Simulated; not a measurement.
# GeH4Se: a relaxation

Aim: a sound relaxation of GeH4Se. The structure is shown as the input types it.

Method: RKS BHLYP-D4/def2-SVP.

**1. The system as given**

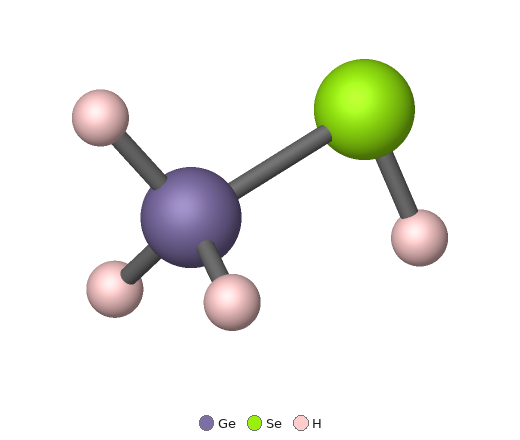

Start, viewed from a chosen angle; germanium purple, selenium green, hydrogen pink.

As a file:

```xyz
6

Ge   -0.2279   -0.3253   -0.4374
Se   -0.2240    0.9925    1.5294
H     0.3553   -1.6559   -0.2079
H    -1.6741   -0.4783   -0.8920
H     0.4985    0.4595   -1.5837
H     1.3144    0.9434    1.5454
```

**2. The calculation**

The input, input.yaml:

```yaml
crystal:
  periodic: [false, false, false]
  atoms:
    - { symbol: Ge, position_ang: [-0.2279, -0.3253, -0.4374] }
    - { symbol: Se, position_ang: [-0.224, 0.9925, 1.5294] }
    - { symbol: H, position_ang: [0.3553, -1.6559, -0.2079] }
    - { symbol: H, position_ang: [-1.6741, -0.4783, -0.892] }
    - { symbol: H, position_ang: [0.4985, 0.4595, -1.5837] }
    - { symbol: H, position_ang: [1.3144, 0.9434, 1.5454] }
basis:
  gaussian: { orbitals: def2-SVP }
hamiltonian:
  xc: bhlyp
  dispersion: d4
relax:
  f_tol: 0.015
  max_steps: 40
```

The run is started by

```
dft run input.yaml --threads 1 --pin off --max-ram 2048MiB --backend cpu --events-out ev --progress --plain --runs-dir out
```

The program printed:

```text
Error: YAML parse error: error: line 13 column 7: hamiltonian.xc: unknown variant `bhlyp`, expected one of `lda`, `lda-pw`, `pw92`, `pbe`, `pbesol`, `rpbe`, `revpbe`, `blyp`, `pbe0`, `revpbe0`, `b3lyp`, `b3lyp5`, `hse06`, `wpbeh`, `hiss`, `lc_wpbe`, `cam_b3lyp`, `hf`, `r2scan`, `r2scanh`, `r2scan0`, `r2scan50`
  --> <input>:13:7
   |
11 |   gaussian: { orbitals: def2-SVP }
12 | hamiltonian:
13 |   xc: bhlyp
   |       ^ hamiltonian.xc: unknown variant `bhlyp`, expected one of `lda`, `lda-pw`, `pw92`, `pbe`, `pbesol`, `rpbe`, `revpbe`, `blyp`, `pbe0`, `revpbe0`, `b3lyp`, `b3lyp5`, `hse06`, `wpbeh`, `hiss`, `lc_wpbe`, `cam_b3lyp`, `hf`, `r2scan`, `r2scanh`, `r2scan0`, `r2scan50`
14 |   dispersion: d4
15 | relax:
   |
```

It took 0.54 s on 1 thread of Arm Neoverse V1, shared host; peak memory 0.07 GiB.

**3. Reading the log**

Nothing was computed: the input was turned down at the start. Its message: «line 13 column 7: hamiltonian.xc: unknown variant `bhlyp`, expected one of `lda`, `lda-pw`, `pw92`, `pbe`, `pbesol`, `rpbe`, `revpbe`, `blyp`, ...»

The method's name matches nothing in the program's list.

The cure: use a name that the program defines.

**4. Results**

```
quantity                         value
  ending                       refused
   cause  unknown functional or method
```

**Reading.** The run has to be repeated with the input mended.
